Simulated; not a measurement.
## Geometry relaxation of Cd2Sb3As (part 1 of 3)

Cd2Sb3As (P-6m2, 6 atoms in the cell), computed with DFT, PBEsol, plane waves, PAW, no spin polarisation.

The structure was built on a prototype by a generator; it need not be a known phase. Figures and captions count atoms from 1; the log counts them from 0 in places.

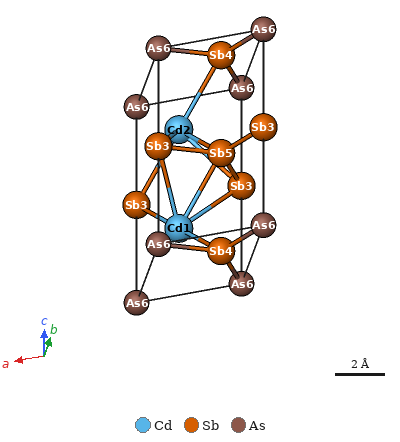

**Figure 1.** The input geometry (ball-and-stick view of the cell of the calculation, seen at an oblique angle; atoms are numbered from 1 in the order of the input). An atom can appear more than once, as a periodic image.

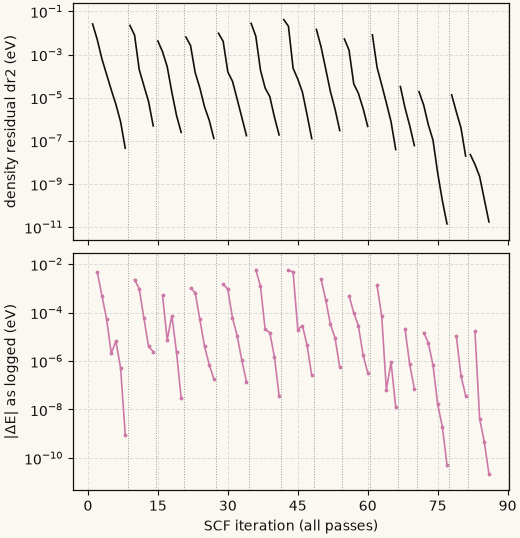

**Figure 2.** Convergence of the self-consistent field: density residual dr2 and size of the energy change against the SCF iteration. The dotted lines part the SCF passes of the relaxation: geometry steps, rejected trials and re-solves on a re-selected basis. The 14 passes take 4 to 8 iterations each, 86 in all.

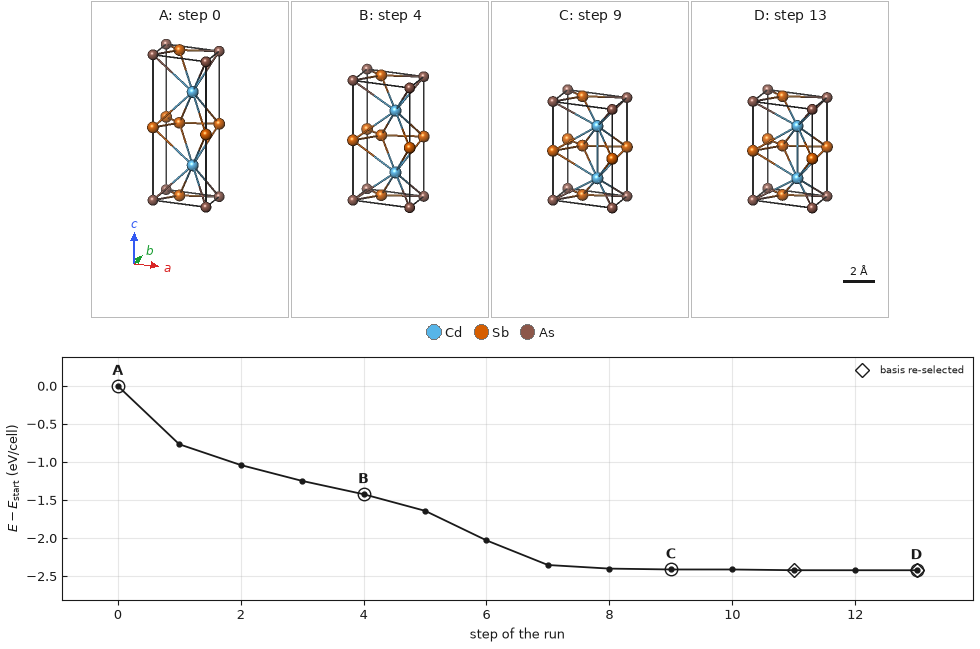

**Figure 3.** Frames of the relaxation (ball-and-stick view of the cell of the calculation, seen slightly off an axis) above the curves, on which the letters mark them (the first geometry is step 0 here and step 1 in the log).

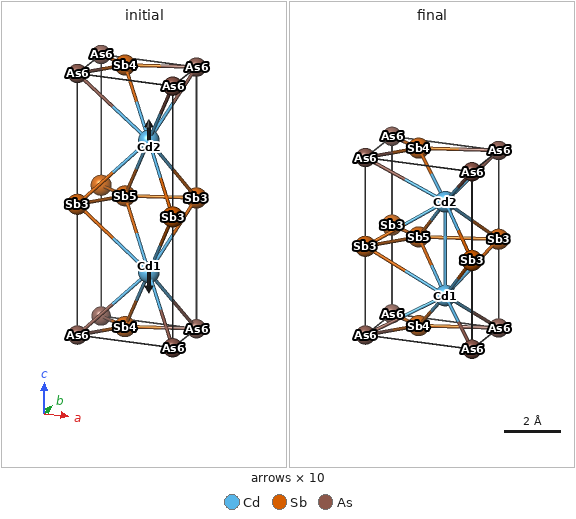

**Figure 4.** Before (left) and after (right) the relaxation, at one scale (ball-and-stick view of the cell of the calculation, seen slightly off an axis). The black arrows give the displacements (without the part carried along by the change of the cell), magnified 10 times. Over 11 geometry steps the energy falls by 2.421 eV per cell of the calculation. The largest force component goes from 0.11 to 0.00024 eV/Å. The pressure goes from 5.83 to 0.02 GPa. 1 further SCF at an unchanged geometry re-selected the plane-wave basis for the new cell. The largest moves relative to the cell, 0.079 Å, are those of Cd1 and Cd2. Sb and As stay in place. The volume changes by −15.1 %, with a = b 4.557 → 5.097 Å (+11.9 %), c 9.571 → 6.493 Å (−32.2 %). Among the contacts that change: Cd1–Cd2 4.744 → 3.061 Å, Sb3–Sb5 2.631 → 2.943 Å, Sb4–As6 2.631 → 2.943 Å, Cd1–As6 3.542 → 3.317 Å. New bonds form: Cd1–Cd2 (4.74 → 3.06 Å). The space group stays P-6m2 (No. 187). The energy change given includes the shifts at the re-selections in mid-walk, which come without any move. A last SCF at the same geometry on a re-selected plane-wave basis shifts the energy by −0.1 meV per cell of the calculation. (Atoms are counted from 1 in the order of the input.)

These pictures come from the run below.

Input:
```yaml
crystal:
  lattice:
    - [4.55651161, 0.0, 0.0]
    - [-2.27825581, 3.94605481, 0.0]
    - [0.0, 0.0, 9.57055346]
  atoms:
    - { symbol: Cd, position: [0.66666667, 0.33333333, 0.247867] }
    - { symbol: Cd, position: [0.66666667, 0.33333333, 0.752133] }
    - { symbol: Sb, position: [0.0, 0.0, 0.5] }
    - { symbol: Sb, position: [0.33333333, 0.66666667, 0.0] }
    - { symbol: Sb, position: [0.33333333, 0.66666667, 0.5] }
    - { symbol: As, position: [0.0, 0.0, 0.0] }
kpoints:
  mp_grid: { grid: [6, 6, 2] }
hamiltonian:
  xc: pbesol
scf:
  occupations: { method: fermi_dirac, width: 0.03 }
relax:
  f_tol: 0.01
  cell: {}
  max_steps: 120
```

Launch command:
```bash
dft run input.yaml --threads 2 --pin off --max-ram 2211MiB --backend cpu --events-out ev --progress --plain --runs-dir out
```

The program's output:
```
Engine: dft, aarch64-unknown-linux-gnu
Pseudopotentials: kind: paw
Pseudopotential: Cd, paw, valence charge 20, recommended cutoff 420 eV (normal), Cd.paw
Pseudopotential: Sb, paw, valence charge 15, recommended cutoff 420 eV (normal), Sb.paw
Pseudopotential: As, paw, valence charge 15, recommended cutoff 420 eV (normal), As.paw
Functional definition: PBEsol
  exchange = pbesol_x
  correlation = pbesol_c
Crystal: 6 atoms, lattice volume = 172.081 Å³
Basis set: ecut = 420 eV, 3397 PW (Γ), exchange–correlation on 64×64×128 points (8 copies of the dense FFT grid, shifted against one another)
Bands: 60, of which v1, the nominal top of the filled ones, is band 50 counted from 1 (49 counted from 0)
Symmetry: 12 space group operations
Space group: P-6m2 (ITA 187), of the structure as read, at distance tolerance 5.6e-5 Å
k-points: 14 of 72 (time reversal used)
Non-local potential: Cd, projectors of the file, l = 0: 3, l = 1: 2, l = 2: 2, l = 3: 1
Non-local potential: Sb, projectors of the file, l = 0: 2, l = 1: 2, l = 2: 2, l = 3: 2
Non-local potential: As, projectors of the file, l = 0: 2, l = 1: 2, l = 2: 3, l = 3: 1
PAW form: soft (Blöchl's): semilocal exchange-correlation on the pseudo side does not see the compensation charge
PAW frozen core: Cd, regenerated for the run's functional, and the local potential with it (the file was generated under x = pbe(κ = 0.804, μ = 0.2195149727645171), c = pbe(β = 0.06672455060314922))
PAW frozen core: Sb, regenerated for the run's functional, and the local potential with it (the file was generated under x = pbe(κ = 0.804, μ = 0.2195149727645171), c = pbe(β = 0.06672455060314922))
PAW frozen core: As, regenerated for the run's functional, and the local potential with it (the file was generated under x = pbe(κ = 0.804, μ = 0.2195149727645171), c = pbe(β = 0.06672455060314922))
PAW one-centre angular grid: Cd, 590 points (default); XC on 64 Gauss nodes
PAW one-centre angular grid: Sb, 590 points (default); XC on 64 Gauss nodes
PAW one-centre angular grid: As, 590 points (default); XC on 64 Gauss nodes
Initial density: superposition of atomic densities (neutral atoms: chi_scale 0, normalization atom), corrected by the library's trained network
Initial wavefunctions: pseudopotential atomic-orbital guess
Functional: x = pbesol(κ = 0.804, μ = 0.12345679012345678), c = pbesol(β = 0.046)
SCF iter   1: F=—  HF=-40401.739518 eV  |F-HF|=—  |Δ(HF+E_count)|=         —  Δρ=4.50e-3  dr2=2.61e-2  ethr=1.77e-3  ⟨swp⟩=7.1  Hψ=3352  notcnv=0  defer=3
preconditioner: auto → Kerker (q_TF=auto, 2.492 Å⁻¹)  [metal: Δε(μ)=0.061 eV  Ē_g=9.506 eV  σ=0.030 eV  W_gap=0.44  n_scr=36 (ndim 8)  ℏωp=18.8 eV  f_vac=0.007  D(μ)=3.85/eV (n_scr^D=24)]
SCF iter   2: F=—  HF=-40401.734836 eV  |F-HF|=—  |Δ(HF+E_count)|=   4.68e-3  Δρ=1.99e-3  dr2=4.89e-3  ethr=2.61e-5  ⟨swp⟩=2.0  Hψ=1318  notcnv=0  defer=40
SCF iter   3: F=—  HF=-40401.734334 eV  |F-HF|=—  |Δ(HF+E_count)|=   5.02e-4  Δρ=6.01e-4  dr2=6.19e-4  ethr=4.89e-6  ⟨swp⟩=2.4  Hψ=1166  notcnv=0  defer=40
SCF iter   4: F=—  HF=-40401.734388 eV  |F-HF|=—  |Δ(HF+E_count)|=   5.39e-5  Δρ=1.60e-4  dr2=1.20e-4  ethr=6.19e-7  ⟨swp⟩=2.1  Hψ=1373  notcnv=0  defer=40
SCF iter   5: F=—  HF=-40401.734386 eV  |F-HF|=—  |Δ(HF+E_count)|=   2.09e-6  Δρ=6.98e-5  dr2=2.30e-5  ethr=1.20e-7  ⟨swp⟩=2.0  Hψ=1370  notcnv=0  defer=40
SCF iter   6: F=—  HF=-40401.734392 eV  |F-HF|=—  |Δ(HF+E_count)|=   6.65e-6  Δρ=2.79e-5  dr2=4.87e-6  ethr=2.30e-8  ⟨swp⟩=2.0  Hψ=1382  notcnv=0  defer=40
SCF iter   7: F=—  HF=-40401.734392 eV  |F-HF|=—  |Δ(HF+E_count)|=   5.18e-7  Δρ=1.22e-5  dr2=7.66e-7  ethr=4.87e-9  ⟨swp⟩=2.0  Hψ=1190  notcnv=0  defer=40
SCF iter   8: F=-40401.734392 eV  HF=-40401.734392 eV  |F-HF|=1.74e-8  |Δ(HF+E_count)|=  9.17e-10  Δρ=3.53e-6  dr2=4.54e-8  ethr=1.00e-10  ⟨swp⟩=3.6  Hψ=2797  notcnv=0
SCF 1 converged in 8 iterations: F = -40401.734392 eV  dr2 = 4.54e-8
  greatest PAW one-centre occupation: 1.000 electrons in one spin orbital (limit 2), on the Cd atom at site 1 (counted from 0), in its partial waves of l = 0
relax step   1: F+E_penalty+E_count = -40401.73439166 eV  Δ(F+E_penalty+E_count) = +0.000e0 eV  max|allowed force component| = 1.124e-1 eV/Å  Δτ_max = 0.0000 Å  P = +5.831 GPa  Ω = 172.081 Å³  (8 SCF iters, dr2 threshold 1.00e-7 eV, accepted)
Crystal: 6 atoms, lattice volume = 183.395 Å³
Basis set: ecut = 420 eV, 3541 PW (Γ), exchange–correlation on 64×64×128 points (8 copies of the dense FFT grid, shifted against one another)
Initial density: handed on by an earlier stage of this run
Initial wavefunctions: those handed on with the density
iter 1 solved again at ethr=2.25e-5 eV; its pass at ethr=3.10e-3 eV (dr2=2.25e-2 eV) is discarded
SCF iter   1: F=—  HF=-40402.503655 eV  |F-HF|=—  |Δ(HF+E_count)|=         —  Δρ=2.72e-3  dr2=2.23e-2  ethr=2.25e-5  ⟨swp⟩=2.6  Hψ=5247  notcnv=0
preconditioner: auto → Resta (q_TF=auto, 2.466 Å⁻¹)  ε∞=4.9  [insulator: Δε(μ)=0.111 eV  Ē_g=9.248 eV  σ=0.030 eV  W_gap=0.67  n_scr=36 (ndim 8)  ℏωp=18.2 eV  f_vac=0.007  D(μ)=2.48/eV (n_scr^D=10)  ε∞_Penn≈4.9]
SCF iter   2: F=—  HF=-40402.501354 eV  |F-HF|=—  |Δ(HF+E_count)|=   2.30e-3  Δρ=1.64e-3  dr2=7.91e-3  ethr=2.23e-5  ⟨swp⟩=1.1  Hψ=842  notcnv=0
SCF iter   3: F=—  HF=-40402.500397 eV  |F-HF|=—  |Δ(HF+E_count)|=   9.57e-4  Δρ=2.72e-4  dr2=1.99e-4  ethr=7.91e-6  ⟨swp⟩=2.3  Hψ=1447  notcnv=0
SCF iter   4: F=—  HF=-40402.500338 eV  |F-HF|=—  |Δ(HF+E_count)|=   5.93e-5  Δρ=1.22e-4  dr2=3.57e-5  ethr=1.99e-7  ⟨swp⟩=2.0  Hψ=1430  notcnv=0
SCF iter   5: F=—  HF=-40402.500342 eV  |F-HF|=—  |Δ(HF+E_count)|=   4.00e-6  Δρ=4.98e-5  dr2=6.62e-6  ethr=3.57e-8  ⟨swp⟩=2.0  Hψ=1429  notcnv=0
SCF iter   6: F=-40402.500344 eV  HF=-40402.500344 eV  |F-HF|=7.90e-8  |Δ(HF+E_count)|=   2.44e-6  Δρ=1.38e-5  dr2=4.93e-7  ethr=6.00e-10  ⟨swp⟩=3.7  Hψ=3740  notcnv=0
SCF 2 converged in 6 iterations: F = -40402.500344 eV  dr2 = 4.93e-7
relax step   2: F+E_penalty+E_count = -40402.50034419 eV  Δ(F+E_penalty+E_count) = -7.660e-1 eV  max|allowed force component| = 4.122e-2 eV/Å  Δτ_max = 0.0155 Å  P = -0.402 GPa  Ω = 183.395 Å³  energy of the carried Pulay correction = -2.306e-3 eV  (6 SCF iters, dr2 threshold 6.00e-7 eV, accepted)
Crystal: 6 atoms, lattice volume = 179.398 Å³
Basis set: ecut = 420 eV, 3503 PW (Γ), exchange–correlation on 64×64×128 points (8 copies of the dense FFT grid, shifted against one another)
iter 1 solved again at ethr=4.62e-6 eV; its pass at ethr=3.10e-3 eV (dr2=4.62e-3 eV) is discarded
SCF iter   1: F=—  HF=-40402.773281 eV  |F-HF|=—  |Δ(HF+E_count)|=         —  Δρ=1.45e-3  dr2=4.22e-3  ethr=4.62e-6  ⟨swp⟩=2.8  Hψ=4667  notcnv=0
preconditioner: auto → Resta (q_TF=auto, 2.475 Å⁻¹)  ε∞=4.9  [insulator: Δε(μ)=0.087 eV  Ē_g=9.267 eV  σ=0.030 eV  W_gap=0.55  n_scr=36 (ndim 8)  ℏωp=18.4 eV  f_vac=0.000  D(μ)=3.00/eV (n_scr^D=22)  ε∞_Penn≈4.9]
SCF iter   2: F=—  HF=-40402.772775 eV  |F-HF|=—  |Δ(HF+E_count)|=   5.06e-4  Δρ=8.23e-4  dr2=1.34e-3  ethr=4.22e-6  ⟨swp⟩=1.7  Hψ=857  notcnv=0
SCF iter   3: F=—  HF=-40402.772767 eV  |F-HF|=—  |Δ(HF+E_count)|=   7.49e-6  Δρ=2.43e-4  dr2=2.72e-4  ethr=1.34e-6  ⟨swp⟩=2.0  Hψ=1425  notcnv=0
SCF iter   4: F=—  HF=-40402.772693 eV  |F-HF|=—  |Δ(HF+E_count)|=   7.42e-5  Δρ=8.95e-5  dr2=1.76e-5  ethr=2.72e-7  ⟨swp⟩=2.0  Hψ=1436  notcnv=0
SCF iter   5: F=—  HF=-40402.772695 eV  |F-HF|=—  |Δ(HF+E_count)|=   2.26e-6  Δρ=2.47e-5  dr2=1.49e-6  ethr=1.76e-8  ⟨swp⟩=2.0  Hψ=1526  notcnv=0
SCF iter   6: F=-40402.772695 eV  HF=-40402.772695 eV  |F-HF|=4.87e-8  |Δ(HF+E_count)|=   2.89e-8  Δρ=9.16e-6  dr2=2.45e-7  ethr=6.00e-10  ⟨swp⟩=4.8  Hψ=3222  notcnv=0
SCF 3 converged in 6 iterations: F = -40402.772695 eV  dr2 = 2.45e-7
relax step   3: F+E_penalty+E_count = -40402.77269510 eV  Δ(F+E_penalty+E_count) = -2.724e-1 eV  max|allowed force component| = 2.922e-2 eV/Å  Δτ_max = 0.0117 Å  P = -1.573 GPa  Ω = 179.398 Å³  energy of the carried Pulay correction = -1.508e-3 eV  (6 SCF iters, dr2 threshold 6.00e-7 eV, accepted)
Crystal: 6 atoms, lattice volume = 171.336 Å³
Basis set: ecut = 420 eV, 3333 PW (Γ), exchange–correlation on 64×64×128 points (8 copies of the dense FFT grid, shifted against one another)
iter 1 solved again at ethr=6.25e-6 eV; its pass at ethr=3.10e-3 eV (dr2=6.25e-3 eV) is discarded
SCF iter   1: F=—  HF=-40402.983342 eV  |F-HF|=—  |Δ(HF+E_count)|=         —  Δρ=1.59e-3  dr2=6.46e-3  ethr=6.25e-6  ⟨swp⟩=3.0  Hψ=5571  notcnv=0
preconditioner: auto → Kerker (q_TF=auto, 2.494 Å⁻¹)  [metal: Δε(μ)=0.025 eV  Ē_g=9.381 eV  σ=0.030 eV  W_gap=0.20  n_scr=36 (ndim 8)  ℏωp=18.8 eV  f_vac=0.000  D(μ)=5.24/eV (n_scr^D=36)]
SCF iter   2: F=—  HF=-40402.982322 eV  |F-HF|=—  |Δ(HF+E_count)|=   1.02e-3  Δρ=9.50e-4  dr2=2.62e-3  ethr=6.25e-6  ⟨swp⟩=1.0  Hψ=840  notcnv=0
SCF iter   3: F=—  HF=-40402.981660 eV  |F-HF|=—  |Δ(HF+E_count)|=   6.62e-4  Δρ=1.97e-4  dr2=1.45e-4  ethr=2.62e-6  ⟨swp⟩=2.0  Hψ=1142  notcnv=0
SCF iter   4: F=—  HF=-40402.981608 eV  |F-HF|=—  |Δ(HF+E_count)|=   5.21e-5  Δρ=1.06e-4  dr2=2.81e-5  ethr=1.45e-7  ⟨swp⟩=2.0  Hψ=1488  notcnv=0
SCF iter   5: F=—  HF=-40402.981604 eV  |F-HF|=—  |Δ(HF+E_count)|=   4.13e-6  Δρ=3.31e-5  dr2=3.79e-6  ethr=2.81e-8  ⟨swp⟩=2.1  Hψ=1523  notcnv=0
SCF iter   6: F=—  HF=-40402.981603 eV  |F-HF|=—  |Δ(HF+E_count)|=   7.09e-7  Δρ=1.78e-5  dr2=9.09e-7  ethr=6.00e-10  ⟨swp⟩=5.5  Hψ=3662  notcnv=0
SCF iter   7: F=-40402.981603 eV  HF=-40402.981603 eV  |F-HF|=4.63e-8  |Δ(HF+E_count)|=   1.85e-7  Δρ=6.42e-6  dr2=1.29e-7  ethr=6.00e-10  ⟨swp⟩=4.9  Hψ=3214  notcnv=0
SCF 4 converged in 7 iterations: F = -40402.981603 eV  dr2 = 1.29e-7
relax step   4: F+E_penalty+E_count = -40402.98160311 eV  Δ(F+E_penalty+E_count) = -2.089e-1 eV  max|allowed force component| = 3.609e-2 eV/Å  Δτ_max = 0.0097 Å  P = -1.411 GPa  Ω = 171.336 Å³  energy of the carried Pulay correction = +1.571e-4 eV  (7 SCF iters, dr2 threshold 6.00e-7 eV, accepted)
Crystal: 6 atoms, lattice volume = 162.048 Å³
Basis set: ecut = 420 eV, 3177 PW (Γ), exchange–correlation on 64×64×128 points (8 copies of the dense FFT grid, shifted against one another)
iter 1 solved again at ethr=9.59e-6 eV; its pass at ethr=3.10e-3 eV (dr2=9.59e-3 eV) is discarded
```

Timing: the PBEsol relaxation behind this (6 atoms in its input) took 95 s on 2 threads of Arm Neoverse V1, with a peak memory of 0.48 GiB. The host was shared with other jobs. The program was a development build.
